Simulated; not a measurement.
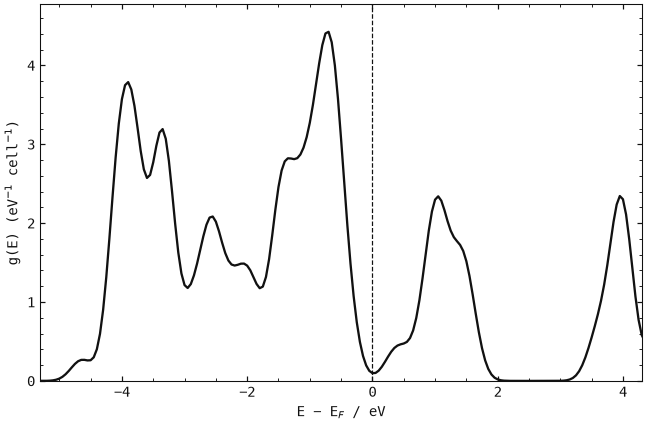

Density of states. Energies are counted from the Fermi level. The curve is built from the levels of the k mesh with Gaussians 0.4 eV wide, which also blur the band edges.

Input of the run:

```
crystal:
  lattice:
    - [3.7264824968, 0.0465810312, 0.0]
    - [-1.822900892, 3.2039379934, 0.0]
    - [0.0, 0.0, 30.4008299968]
  atoms:
    - { symbol: Pb, position: [0.3317927425, 0.6667507563, 0.2960445488] }
    - { symbol: S, position: [0.6674369621, 0.3332912885, 0.350839595] }
    - { symbol: S, position: [0.6674369621, 0.3332912885, 0.2412495026] }
  periodic: [true, true, false]
kpoints:
  mp_grid: { grid: [6, 6, 1] }
  band_path:
    path:
      - [0.0, 0.0, 0.0]
      - [0.5, 0.0, 0.0]
      - [0.3333333333, 0.3333333333, 0.0]
      - [0.5, 0.5, 0.0]
    npoints: 1
hamiltonian:
  xc: hse06
scf:
  occupations: { method: fermi_dirac, width: 0.02 }
  n_extra_bands: 4
output:
  forces: true
  stress: true
  eigenvalues: true
  write_density: true
  write_potential: true
  elf: true
  volumetric_format: npy
```

Command:
```bash
dft run input.yaml --threads 4 --pin off --max-ram 5529MiB --backend cpu --events-out ev --progress --plain --runs-dir out
```

> Is there a gap at the Fermi level, and how wide?

There is a gap; over the k points computed it is 0.61 eV (indirect; the smallest direct gap is 0.90 eV).

The atoms aren't at rest in this cell (largest force 0.3 eV/Å), so the relaxed material can differ. Spin-orbit coupling is left out, which matters for Pb.

Cost: the HSE06 single point behind this (3 atoms in its input) took 2.9 min (wall time) on 4 threads of AMD EPYC 9R45 (Zen 5), with a peak memory of 4.3 GiB. The host was shared, and the program was a development build.
